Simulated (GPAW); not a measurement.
## CH6NSi: property calculation

System: CH6NSi, multiplicity 2, SMILES C[SiH2][NH].
Method: PBE/real-space grid, UKS, scalar-relativistic datasets (GPAW 26.7.0).

The geometry comes from this level: GFN2-xTB.

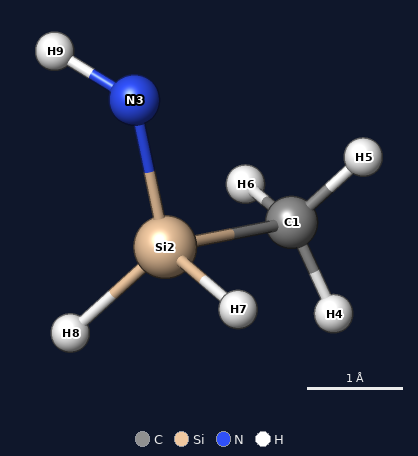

Figure 1. The structure as given in the input (ball-and-stick view, seen at a tilt; atoms are numbered from 1 in the order of the input).

Input file (sp.py):
```python
import numpy as np
from ase import Atoms
from ase.units import Debye
from gpaw import GPAW

# Structure
molecule = Atoms(['C', 'Si', 'N', 'H', 'H', 'H', 'H', 'H', 'H'],
    positions=[[ -1.025800,   0.604630,  -0.130150],
               [  0.437520,  -0.685310,  -0.126290],
               [  1.747980,   0.226650,   0.329890],
               [ -1.867970,   0.156800,  -0.639530],
               [ -0.708410,   1.498420,  -0.645510],
               [ -1.290920,   0.842480,   0.890350],
               [  0.599780,  -1.003970,  -1.548990],
               [ -0.072960,  -1.836900,   0.631090],
               [  2.180790,   0.197200,   1.239150]])
molecule.center(vacuum=4.5)
molecule.set_initial_magnetic_moments([0.333333, 0.333333, 0.333333, 0.0, 0.0, 0.0, 0.0, 0.0, 0.0])

# Calculator
calc = GPAW(mode='fd',
            h=0.2,
            xc='PBE',
            occupations={'name': 'fermi-dirac', 'width': 0.02, 'fixmagmom': True},
            maxiter=100,
            symmetry='off',
            txt='-')
molecule.calc = calc

energy = molecule.get_potential_energy()
print(f'Energy: {energy:.5f} eV')
forces = molecule.get_forces()
print('Forces (eV/Ang)')
for symbol, f in zip(molecule.symbols, forces):
    print(f'{symbol:2} {f[0]:9.4f} {f[1]:9.4f} {f[2]:9.4f}')
dipole = molecule.get_dipole_moment() / Debye
print(f'Dipole: {np.linalg.norm(dipole):.3f} D')
```

Run on 1 thread of Arm Neoverse V2, 24 GiB of memory available, shared host.

Launch command:
```bash
python sp.py
```

Log:
```
__  _  _
 | _ |_)|_||  |
 |__||  | ||/\| - 26.7.0

units:  Angstrom and eV
cores:  1
OpenMP: False

Versions:
  Python: 3.12.14
  ASE:    3.29.0
  Numpy:  2.5.5
  Scipy:  1.18.1
  Libxc:  7.0.0

        _gpaw.cpython-312-aarch64-linux-gnu.so

Input parameters:
  mode=FD(),
  h=0.2,
  maxiter=100,
  occupations=Occupations(name='fermi-dirac', width=0.02, fixmagmom=True),
  symmetry=Symmetry(point_group=False, time_reversal=False),
  xc=XC(name='PBE')

Diagonalizing LCAO Hamiltonian
Converting LCAO to fd mode
         .-------------------------------.
        /|                               |
       / |                               |
      /  |                               |
     /   |                               |
    /    |                               |
   /     |                               |
  /      |                               |
 *       |                               |
 |       |        H       H              |
 |       |         C     N               |
 |       |      H  HHSi                  |
 |       |                               |
 |       |            H                  |
 |       .-------------------------------.
 |      /                               /
 |     /                               /
 |    /                               /
 |   /                               /
 |  /                               /
 | /                               /
 |/                               /
 *-------------------------------*

Atoms  # Å, Bohr magnetons
|   | symbol |        x |        y |        z |    initial magnetic moments |
|---|--------|----------|----------|----------|-----------------------------|
| 0 |      C | 5.342170 | 6.941530 | 5.918840 | ( 0.0000,  0.0000,  0.3333) |
| 1 |     Si | 6.805490 | 5.651590 | 5.922700 | ( 0.0000,  0.0000,  0.3333) |
| 2 |      N | 8.115950 | 6.563550 | 6.378880 | ( 0.0000,  0.0000,  0.3333) |
| 3 |      H | 4.500000 | 6.493700 | 5.409460 | ( 0.0000,  0.0000,  0.0000) |
| 4 |      H | 5.659560 | 7.835320 | 5.403480 | ( 0.0000,  0.0000,  0.0000) |
| 5 |      H | 5.077050 | 7.179380 | 6.939340 | ( 0.0000,  0.0000,  0.0000) |
| 6 |      H | 6.967750 | 5.332930 | 4.500000 | ( 0.0000,  0.0000,  0.0000) |
| 7 |      H | 6.295010 | 4.500000 | 6.680080 | ( 0.0000,  0.0000,  0.0000) |
| 8 |      H | 8.548760 | 6.534100 | 7.288140 | ( 0.0000,  0.0000,  0.0000) |

Unit cell  # Å
| periodic |         x |         y |         z |   lengths |    angles |
|----------|-----------|-----------|-----------|-----------|-----------|
|       no | 13.048760 |  0.000000 |  0.000000 | 13.048760 | 90.000000 |
|       no |  0.000000 | 12.335320 |  0.000000 | 12.335320 | 90.000000 |
|       no |  0.000000 |  0.000000 | 11.788140 | 11.788140 | 90.000000 |

Number of symmetries: 1
Symmetry operations  # r_c * U_cc + t_c -> r_c
|   | kind |            matrix            |
|---|------|------------------------------|
| 0 |  E   |  1, 0, 0,  0, 1, 0,  0, 0, 1 |

BZ-sampling:
  Number of BZ points: 1
  Number of IBZ points: 1

  Monkhorst-Pack size: [1, 1, 1]
  Monkhorst-Pack shift: [0, 0, 0]

K-points  # in reciprocal-cell coordinates
|   |                                coordinates |     weight |
|---|--------------------------------------------|------------|
| 0 | (  0.00000000,   0.00000000,   0.00000000) | 1.00000000 |

Uniform wave function grid shape: (np.int64(63), np.int64(59), np.int64(59))
Spin-components: 2 (collinear spins)
Bands:           16
Projectors:      33
Spin-degeneracy: 1
Datatype:        float64

  Storage: CPU
  Wave functions: 56_141_568 bytes (56_141_568 per core)

Parallelization:
  kpt:    1
  domain: 1
  band:   1

Density:
  Valence electrons: 19.0
  Components: 2
  Grid points: [64 60 60]
  Charge: 0.0  # |e|

Potential:
  Grid points: [64 60 60]

species:
  C:
    name:    Carbon
    Z:       6.0
    valence: 4
    core:    2
    charge:  0.0  # [|e|]
    file:    C.PBE.gz
    compensation charges:
      type: gauss
      rc: 0.20  # [Å]
      lmax: 2
    cutoffs:
      filter: 1.14  # [Å]
      core: 1.14  # [Å]
    projectors
    | kind |    occ | energy [eV] | rcut [Å] |
    |------|--------|-------------|----------|
    |   2s |  2.000 |     -13.751 |    0.635 |
    |   2p |  2.000 |      -5.284 |    0.635 |
    |    s |        |      13.461 |    0.635 |
    |    p |        |      21.927 |    0.635 |
    |    d |        |       0.000 |    0.635 |

    Using partial waves for C as LCAO basis

  Si:
    name:    Silicon
    Z:       14.0
    valence: 4
    core:    10
    charge:  0.0  # [|e|]
    file:    Si.PBE.gz
    compensation charges:
      type: gauss
      rc: 0.33  # [Å]
      lmax: 2
    cutoffs:
      filter: 1.86  # [Å]
      core: 2.06  # [Å]
    projectors
    | kind |    occ | energy [eV] | rcut [Å] |
    |------|--------|-------------|----------|
    |   3s |  2.000 |     -10.812 |    1.058 |
    |   3p |  2.000 |      -4.081 |    1.058 |
    |    s |        |      16.399 |    1.058 |
    |    p |        |      23.130 |    1.058 |
    |    d |        |       0.000 |    1.058 |

    Using partial waves for Si as LCAO basis

  N:
    name:    Nitrogen
    Z:       7.0
    valence: 5
    core:    2
    charge:  0.0  # [|e|]
    file:    N.PBE.gz
    compensation charges:
      type: gauss
      rc: 0.18  # [Å]
      lmax: 2
    cutoffs:
      filter: 1.11  # [Å]
      core: 0.96  # [Å]
    projectors
    | kind |    occ | energy [eV] | rcut [Å] |
    |------|--------|-------------|----------|
    |   2s |  2.000 |     -18.583 |    0.603 |
    |   2p |  3.000 |      -7.089 |    0.529 |
    |    s |        |       8.629 |    0.603 |
    |    p |        |      20.123 |    0.529 |
    |    d |        |       0.000 |    0.577 |

    Using partial waves for N as LCAO basis

  H:
    name:    Hydrogen
    Z:       1.0
    valence: 1
    core:    0
    charge:  0.0  # [|e|]
    file:    H.PBE.gz
    compensation charges:
      type: gauss
      rc: 0.15  # [Å]
      lmax: 2
    cutoffs:
      filter: 0.85  # [Å]
      core: 0.53  # [Å]
    projectors
    | kind |    occ | energy [eV] | rcut [Å] |
    |------|--------|-------------|----------|
    |   1s |  1.000 |      -6.494 |    0.476 |
    |    s |        |      20.717 |    0.476 |
    |    p |        |       0.000 |    0.476 |

    Using partial waves for H as LCAO basis

Reference energy: -10470.634843  # eV

eigensolver:
  PPCG
  Converge bands: occupied
  niter=2

density mixing:
  MSR1-Mixer
  Pratt-step length: 0.05
  Maximum mixing coefficient: 0.75
  Old densities: 10
  SVD Regularization: 0.005
  Good broyden scale: 1.0
  Trust region scale: 1.0
  Backstep threshold: 4.0
  History deletion threshold: 6.0
  Fourier metric: weight=20.0, sigma=0.015

occupation numbers:
  Fixed magnetic moment: 1.000
  Fermi-Dirac:
    width: 0.0200  # eV

FastPoissonSolver using
    Stencil: 6*3+1=19 point O(h^6) finite-difference Laplacian
    FFT axes: []
    FST axes: [np.int64(1), np.int64(2), np.int64(0)]

xc functional:
  name: PBE with 2 nearest neighbor stencil
interpolation: tri-quintic # 5. degree polynomial

Initialization done in: 1.783 s

convergence criteria:
- Maximum [total energy] change in last 3 cyles: 0.0005 eV / valence electron
- Maximum integral of absolute [dens]ity change: 0.0001 electrons / valence electron
- Maximum integral of absolute [eigenst]ate change: 4e-08 eV^2 / valence electron
maximum number of iterations: 100

SCF iterations
|iter     |     time |      energy | eigst |  dens |  magmom |
|---------|----------|-------------|-------|-------|---------|
|iter:   1| 00:00:03 |  -46.931062 | +1.19 |       |  +0.9962|
|iter:   2| 00:00:04 |  -46.113973 | +0.05 | -0.46 |  +0.9964|
|iter:   3| 00:00:06 |  -42.569920 | +0.49 | -0.49 |  +0.9988|
|iter:   4| 00:00:08 |  -42.622232 | +0.31 | -1.09 |  +0.9995|
|iter:   5| 00:00:10 |  -42.502041 | -0.55 | -1.25 |  +0.9996|
|iter:   6| 00:00:12 |  -42.517062 | -0.99 | -1.56 |  +1.0000|
|iter:   7| 00:00:14 |  -42.516249 | -2.15 | -2.11 |  +1.0000|
|iter:   8| 00:00:16 |  -42.517267c| -2.56 | -2.32 |  +1.0000|
|iter:   9| 00:00:18 |  -42.517156c| -3.20 | -2.77 |  +1.0000|
|iter:  10| 00:00:20 |  -42.517201c| -3.68 | -3.11 |  +1.0000|
|iter:  11| 00:00:22 |  -42.517201c| -4.47 | -3.47 |  +1.0000|
|iter:  12| 00:00:24 |  -42.517202c| -5.13 | -3.83 |  +1.0000|
|iter:  13| 00:00:26 |  -42.517202c| -6.03 | -4.29c|  +1.0000|
|iter:  14| 00:00:28 |  -42.517202c| -6.52 | -4.62c|  +1.0000|
|iter:  15| 00:00:30 |  -42.517202c| -7.14 | -5.01c|  +1.0000|
|iter:  16| 00:00:31 |  -42.517202c| -7.69c| -5.39c|  +1.0000|

Converged in 16 steps
SCF loop duration: 29.706 s (1.857 s/step)
Energy contributions relative to reference atoms: (reference = -10470.634843)

Energy contributions:
  Kinetic:          51.297780
  Coulomb:         -53.931854
  Zero:              0.616552
  External:          0.000000
  Xc:              -40.499680
  Entropy:          -0.000000
  Spinorbit:         0.000000
  ----------------------------
  Free energy:     -42.517202
  Extrapolated:    -42.517202

dipole moment: (-0.146939, -0.068986, 0.214094)  # |e|*Ang

Total magnetic moment: (0.000000, 0.000000, 0.999999)

Local magnetic moments
|        x |        y |         z |
|----------|----------|-----------|
| 0.000000 | 0.000000 |  0.052355 |  # C    0
| 0.000000 | 0.000000 |  0.001580 |  # Si   1
| 0.000000 | 0.000000 |  0.283094 |  # N    2
| 0.000000 | 0.000000 |  0.004685 |  # H    3
| 0.000000 | 0.000000 | -0.001136 |  # H    4
| 0.000000 | 0.000000 | -0.000701 |  # H    5
| 0.000000 | 0.000000 |  0.015806 |  # H    6
| 0.000000 | 0.000000 |  0.000578 |  # H    7
| 0.000000 | 0.000000 | -0.004468 |  # H    8

Fermi levels: -6.338, -5.204
Eigenvalues  # (at kpt = [0.000, 0.000, 0.000])
| band index |      eig [eV] | occ [0-1] |      eig [eV] | occ [0-1] |
|------------|---------------|-----------|---------------|-----------|
|          0 |       -20.765 |     1.000 |       -19.810 |     1.000 |
|        ... |               |           |               |           |
|          2 |       -13.044 |     1.000 |       -12.885 |     1.000 |
|          3 |       -10.744 |     1.000 |       -10.583 |     1.000 |
|          4 |       -10.202 |     1.000 |       -10.137 |     1.000 |
|          5 |        -9.729 |     1.000 |        -9.582 |     1.000 |
|          6 |        -8.571 |     1.000 |        -8.244 |     1.000 |
|          7 |        -8.242 |     1.000 |        -7.744 |     1.000 |
|          8 |        -6.768 |     1.000 |        -6.388 |     1.000 |
|          9 |        -6.628 |     1.000 |        -4.913 |     0.000 |
|         10 |        -0.542 |     0.000 |        -0.437 |     0.000 |
|         11 |        -0.398 |     0.000 |        -0.307 |     0.000 |
|         12 |         0.228 |     0.000 |         0.282 |     0.000 |
|         13 |         0.537 |     0.000 |         0.574 |     0.000 |
|         14 |         0.609 |     0.000 |         0.643 |     0.000 |
|         15 |         1.008 |     0.000 |         1.055 |     0.000 |

Gap: 1.475 eV
Transition (v -> c):
  (s=1, k=0, n=8, [0.00, 0.00, 0.00]) -> (s=1, k=0, n=9, [0.00, 0.00, 0.00])
No difference between direct/indirect transitions
vacuum-level: 0.000  # V
Energy: -42.51720 eV

Forces  # eV/Ang
|        x |        y |        z |
|----------|----------|----------|
|  0.76395 | -0.55371 |  0.13553 |  # C    0
| -2.20754 |  0.25437 | -0.58704 |  # Si   1
|  1.66847 |  1.08142 | -0.00649 |  # N    2
| -0.41992 | -0.26847 | -0.25381 |  # H    3
|  0.12085 |  0.48345 | -0.26548 |  # H    4
| -0.19569 |  0.13866 |  0.48257 |  # H    5
|  0.21040 | -0.36248 | -0.52675 |  # H    6
|  0.03966 | -0.58236 |  0.34900 |  # H    7
|  0.24878 | -0.10610 |  0.65472 |  # H    8

Force computation time: 0.071  # s
Forces (eV/Ang)
C     0.7640   -0.5537    0.1355
Si   -2.2075    0.2544   -0.5870
N     1.6685    1.0814   -0.0065
H    -0.4199   -0.2685   -0.2538
H     0.1208    0.4835   -0.2655
H    -0.1957    0.1387    0.4826
H     0.2104   -0.3625   -0.5267
H     0.0397   -0.5824    0.3490
H     0.2488   -0.1061    0.6547
Dipole: 1.290 D
```

Summary:

| quantity | value |
| --- | --- |
| outcome | converged |
| energy relative to the program's reference atoms | −42.5172 eV |
| largest force | 2.298 eV/Å |
| dipole moment | 1.29 D |
| wall time | 32 s |
| peak memory | 0.79 GiB |
